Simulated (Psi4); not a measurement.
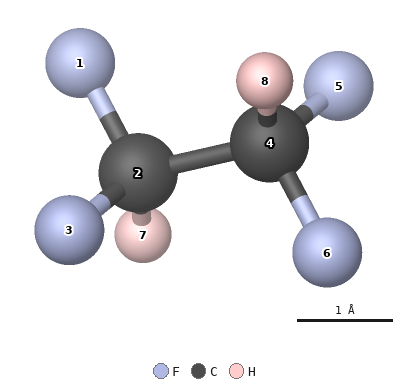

The structure (ball-and-stick view, seen at a tilt; atoms are numbered from 1 in the order of the input). Bond lengths as drawn: C–C 1.52 Å, C–F 1.35 Å and C–H 1.09 Å.

# Run report: C2H2F4, single-point calculation

The run: single-point calculation of C2H2F4. Method and program: B3LYP/def2-TZVPP, RKS, dispersion D4 (Psi4 1.11).

The geometry was optimised with PBE0/def2-TZVP.

Input (job.in):
```
memory 5.5 GB

molecule mol {
  0 1
  F
  C 1 1.347717
  F 2 1.347863 1 108.37941
  C 2 1.522399 1 108.77829 3 -118.09681
  F 4 1.347794 2 108.78009 1 -62.44078
  F 4 1.347706 5 108.37731 2 118.11526
  H 2 1.094606 1 109.47093 3 119.32996
  H 4 1.09463 6 109.47086 5 -119.33726
  symmetry c1
}

set globals {
  basis def2-TZVPP
  scf_type df
  dft_radial_points 99
  dft_spherical_points 590
}

energy('b3lyp-d4')
```

Launched with:
```bash
psi4 -n 2 job.in job.out
```

Log:
```
Psi4 1.11 release

   => Loading Basis Set <=

    Name: DEF2-TZVPP
    Role: ORBITAL
    Keyword: BASIS

   => B3LYP-D4(BJ,EEQ)ATM: Empirical Dispersion <=

        a1 =       0.408680
        a2 =       4.538071
       alp =      16.000000
        s6 =       1.000000
        s8 =       2.029294
        s9 =       1.000000
        ga =       3.000000
        gc =       2.000000
        wf =       6.000000

         ---------------------------------------------------------
                                   SCF
                              RKS Reference
                        2 Threads,   5245 MiB Core
         ---------------------------------------------------------

  ==> Geometry <==

    Molecular point group: c1
    Full point group: C1

    Geometry (in Angstrom), charge = 0, multiplicity = 1:

       Center              X                  Y                   Z               Mass
    ------------   -----------------  -----------------  -----------------  -----------------
         F            0.635832579000    -0.338671857984    -1.593768692179    18.998403162730
         C            0.635832579000    -0.338671857984    -0.246051692179    12.000000000000
         F            0.635832579000    -1.617779534789     0.178940328813    18.998403162730
         C           -0.635670846483     0.340156770996     0.244019166641    12.000000000000
         F           -0.632940148297     1.621073673144    -0.175257710271    18.998403162730
         F           -0.638847634971     0.334217107151     1.591708333640    18.998403162730
         H            1.535549336942     0.166844439337     0.118811739611     1.007825032230
         H           -1.535163462337    -0.162646461023    -0.125191858108     1.007825032230

  Running in c1 symmetry.

  Rotational constants: A =      0.17219  B =      0.10522  C =      0.06912 [cm^-1]
  Rotational constants: A =   5162.07192  B =   3154.29161  C =   2072.24147 [MHz]
  Nuclear repulsion =  267.066979976658274

  Charge       = 0
  Multiplicity = 1
  Electrons    = 50
  Nalpha       = 25
  Nbeta        = 25

  ==> Algorithm <==

  SCF Algorithm Type is DF.
  DIIS enabled.
  MOM disabled.
  Fractional occupation disabled.
  Guess Type is SAD.
  Energy threshold   = 1.00e-06
  Density threshold  = 1.00e-06
  Integral threshold = 1.00e-12

  ==> Primary Basis <==

  Basis Set: DEF2-TZVPP
    Blend: DEF2-TZVPP
    Number of shells: 78
    Number of basis functions: 214
    Number of Cartesian functions: 246
    Spherical Harmonics?: true
    Max angular momentum: 3

  ==> DFT Potential <==

   => LibXC <=

    Version 7.1.2

   => Composite Functional: B3LYP-D4BJEEQATM <=

    B3LYP-d4bjeeqatm Hyb-GGA Exchange-Correlation Functional

    Deriv               =              1
    GGA                 =           TRUE
    Meta                =          FALSE

    Exchange Hybrid     =           TRUE
    MP2 Hybrid          =          FALSE

   => Exchange Functionals <=

    0.0800   Slater exchange
    0.7200         Becke 88

   => Exact (HF) Exchange <=

    0.2000               HF

   => Correlation Functionals <=

    0.1900   Vosko, Wilk & Nusair (VWN5_RPA)
    0.8100   Lee, Yang & Parr

   => LibXC Density Thresholds  <==

    XC_HYB_GGA_XC_B3LYP:  1.00E-15

   => Molecular Quadrature <=

    Radial Scheme          =       TREUTLER
    Pruning Scheme         =           NONE
    Nuclear Scheme         =       TREUTLER

    Blocking Scheme        =         OCTREE
    BS radius alpha        =              1
    Pruning alpha          =              1
    Radial Points          =             99
    Spherical Points       =            590
    Total Points           =         444743
    Total Blocks           =           3172
    Max Points             =            256
    Max Functions          =            207
    Weights Tolerance      =       1.00E-15

   => Loading Basis Set <=

    Name: (DEF2-TZVPP AUX)
    Role: JKFIT
    Keyword: DF_BASIS_SCF

  ==> Integral Setup <==

  DFHelper Memory: AOs need 0.172 GiB; user supplied 1.898 GiB.
  SCF_SUBTYPE=INCORE selected. In-core MEM_DF algorithm will be used.
  Using in-core AOs.

  ==> MemDFJK: Density-Fitted J/K Matrices <==

    J tasked:                   Yes
    K tasked:                   Yes
    wK tasked:                   No
    Memory [MiB]:              1943
    Algorithm:                 Core
    Schwarz Cutoff:           1E-12
    Mask sparsity (%):       4.6423
    Fitting Condition:        1E-10

   => Auxiliary Basis Set <=

  Basis Set: (DEF2-TZVPP AUX)
    Blend: DEF2-UNIVERSAL-JKFIT
    Number of shells: 162
    Number of basis functions: 494
    Number of Cartesian functions: 590
    Spherical Harmonics?: true
    Max angular momentum: 4

  Cached 100.0% of DFT collocation blocks in 1.944 [GiB].

  Minimum eigenvalue in the overlap matrix is 4.8868551573E-04.
  Reciprocal condition number of the overlap matrix is 6.5089816688E-05.
    Using symmetric orthogonalization.

  ==> Pre-Iterations <==

  SCF Guess: Superposition of Atomic Densities via on-the-fly atomic UHF (no occupation information).

   -------------------------
    Irrep   Nso     Nmo
   -------------------------
     A        214     214
   -------------------------
    Total     214     214
   -------------------------

  ==> Iterations <==

                           Total Energy        Delta E     RMS |[F,P]|

   @DF-RKS iter SAD:  -476.65392894683868   -4.76654e+02   0.00000e+00
   @DF-RKS iter   1:  -476.90911040324897   -2.55181e-01   2.48256e-03 DIIS/ADIIS
   @DF-RKS iter   2:  -476.90645525449673    2.65515e-03   2.69691e-03 DIIS/ADIIS
   @DF-RKS iter   3:  -476.99695249158469   -9.04972e-02   4.16645e-04 DIIS/ADIIS
   @DF-RKS iter   4:  -476.99946277418059   -2.51028e-03   1.11111e-04 DIIS/ADIIS
   @DF-RKS iter   5:  -476.99966489770509   -2.02124e-04   7.54431e-06 DIIS
   @DF-RKS iter   6:  -476.99966565521902   -7.57514e-07   1.11075e-06 DIIS
   @DF-RKS iter   7:  -476.99966567454334   -1.93243e-08   1.64767e-07 DIIS
  Energy and wave function converged.

  ==> Post-Iterations <==

   Electrons on quadrature grid:
      Ntotal   =   49.9999995112 ; deviation = -4.888e-07

    Orbital Energies [Eh]
    ---------------------

    Doubly Occupied:

       1A    -24.719635     2A    -24.719600     3A    -24.719554
       4A    -24.719511     5A    -10.362351     6A    -10.362132
       7A     -1.299018     8A     -1.282286     9A     -1.236304
      10A     -1.225879    11A     -0.792988    12A     -0.690600
      13A     -0.609485    14A     -0.598069    15A     -0.596008
      16A     -0.563543    17A     -0.555827    18A     -0.480143
      19A     -0.461599    20A     -0.458031    21A     -0.444653
      22A     -0.441079    23A     -0.426082    24A     -0.414150
      25A     -0.356116

    Virtual:

      26A      0.041050    27A      0.047393    28A      0.064170
      29A      0.076050    30A      0.144701    31A      0.146187
      32A      0.203785    33A      0.212134    34A      0.215731
      35A      0.236512    36A      0.262471    37A      0.308898
      38A      0.310843    39A      0.312415    40A      0.366117
      41A      0.388385    42A      0.420089    43A      0.436270
      44A      0.464604    45A      0.505257    46A      0.506040
      47A      0.548343    48A      0.573216    49A      0.623435
      50A      0.678012    51A      0.688124    52A      0.723762
      53A      0.724143    54A      0.758778    55A      0.782941
      56A      0.791007    57A      0.814168    58A      0.825327
      59A      0.892753    60A      0.907252    61A      0.921810
      62A      0.929459    63A      0.931030    64A      0.986412
      65A      0.995287    66A      1.038675    67A      1.065852
      68A      1.121592    69A      1.190678    70A      1.226538
      71A      1.270581    72A      1.357208    73A      1.380907
      74A      1.389961    75A      1.436157    76A      1.456107
      77A      1.619893    78A      1.703413    79A      1.784651
      80A      1.831251    81A      1.908301    82A      1.926502
      83A      1.964138    84A      1.969731    85A      2.049028
      86A      2.074201    87A      2.115506    88A      2.138413
      89A      2.186933    90A      2.230703    91A      2.274079
      92A      2.279696    93A      2.327587    94A      2.347357
      95A      2.354574    96A      2.362471    97A      2.431314
      98A      2.486871    99A      2.522553   100A      2.533247
     101A      2.595327   102A      2.621285   103A      2.690933
     104A      2.803670   105A      2.827021   106A      2.865013
     107A      2.869191   108A      2.929304   109A      2.943390
     110A      2.971055   111A      2.987339   112A      3.007389
     113A      3.044061   114A      3.055244   115A      3.120327
     116A      3.125205   117A      3.157832   118A      3.178514
     119A      3.202265   120A      3.231247   121A      3.312005
     122A      3.384488   123A      3.387094   124A      3.393509
     125A      3.406635   126A      3.522803   127A      3.523308
     128A      3.566715   129A      3.680818   130A      3.718300
     131A      3.718502   132A      3.784819   133A      3.794743
     134A      3.829580   135A      3.833415   136A      3.863984
     137A      3.926120   138A      3.927718   139A      3.978662
     140A      3.979090   141A      3.991834   142A      4.019644
     143A      4.110240   144A      4.133823   145A      4.273952
     146A      4.359060   147A      4.493927   148A      4.499356
     149A      4.580788   150A      4.722505   151A      4.741163
     152A      4.766799   153A      4.949585   154A      5.041276
     155A      5.043291   156A      5.213968   157A      5.379492
     158A      5.390444   159A      5.405222   160A      5.424413
     161A      6.823882   162A      6.828227   163A      6.833069
     164A      6.835407   165A      6.837143   166A      6.840292
     167A      6.847927   168A      6.856523   169A      6.859355
     170A      6.860920   171A      6.886771   172A      6.903782
     173A      6.938288   174A      6.953715   175A      7.041547
     176A      7.054380   177A      7.085041   178A      7.092992
     179A      7.207416   180A      7.221085   181A      7.307303
     182A      7.331437   183A      7.362995   184A      7.378127
     185A      7.402671   186A      7.419900   187A      7.529562
     188A      7.543947   189A      8.262094   190A      8.279908
     191A      8.321713   192A      8.344294   193A      8.349705
     194A      8.421478   195A      8.473989   196A      8.494518
     197A      8.691585   198A      8.715346   199A      8.749122
     200A      8.881818   201A      8.901345   202A      8.912447
     203A      8.914450   204A      8.916431   205A      8.968816
     206A      8.988543   207A      8.997457   208A      9.005321
     209A     22.852018   210A     23.026193   211A     57.001179
     212A     57.123708   213A     57.191187   214A     57.193092

    Final Occupation by Irrep:
              A
    DOCC [    25 ]
    NA   [    25 ]
    NB   [    25 ]

  @DF-RKS Final Energy:  -476.99966567454334

   => Energetics <=

    Nuclear Repulsion Energy =            267.0669799766582742
    One-Electron Energy =               -1192.0211600748311866
    Two-Electron Energy =                 491.2168915638977182
    DFT Exchange-Correlation Energy =     -43.2555225990907388
    Empirical Dispersion Energy =          -0.0068545411774469
    VV10 Nonlocal Energy =                  0.0000000000000000
    Total Energy =                       -476.9996656745433370

Computation Completed

Properties will be evaluated at   0.000000,   0.000000,   0.000000 [a0]

Properties computed using the SCF density matrix

 Multipole Moments:

 ------------------------------------------------------------------------------------
     Multipole            Electronic (a.u.)      Nuclear  (a.u.)        Total (a.u.)
 ------------------------------------------------------------------------------------

 L = 1.  Multiply by 2.5417464519 to convert [e a0] to [Debye]
 Dipole X            :         -0.0002667            0.0004774            0.0002107
 Dipole Y            :         -0.0032221            0.0050303            0.0018082
 Dipole Z            :          0.0050536           -0.0075115           -0.0024579
 Magnitude           :                                                    0.0030587

 ------------------------------------------------------------------------------------

	total time  =         10 seconds =       0.17 minutes

    Psi4 run time: 0:00:10.41
```

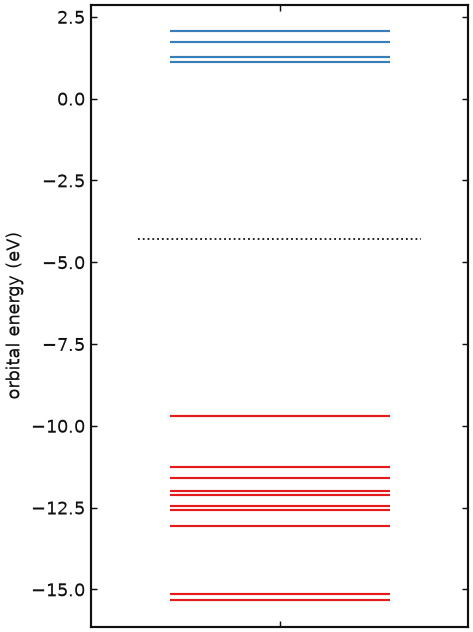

Orbital energies near the frontier; the dotted line parts filled from empty levels, and levels within 0.02 eV of each other stand side by side. Highest filled −9.69 eV, lowest empty 1.12 eV, 10.81 eV apart.

Summary:

```tsv
quantity	value
outcome	converged
total energy	−476.999666 hartree
dispersion energy	−0.006855 hartree
basis functions	214
HOMO	−9.69 eV
LUMO	1.12 eV
dipole moment	0.01 D
hardware	2 threads of Intel Xeon (Granite Rapids), 32 GiB of memory available, shared host
wall time	12 s (CPU time 34 s)
peak memory	2.4 GiB
```
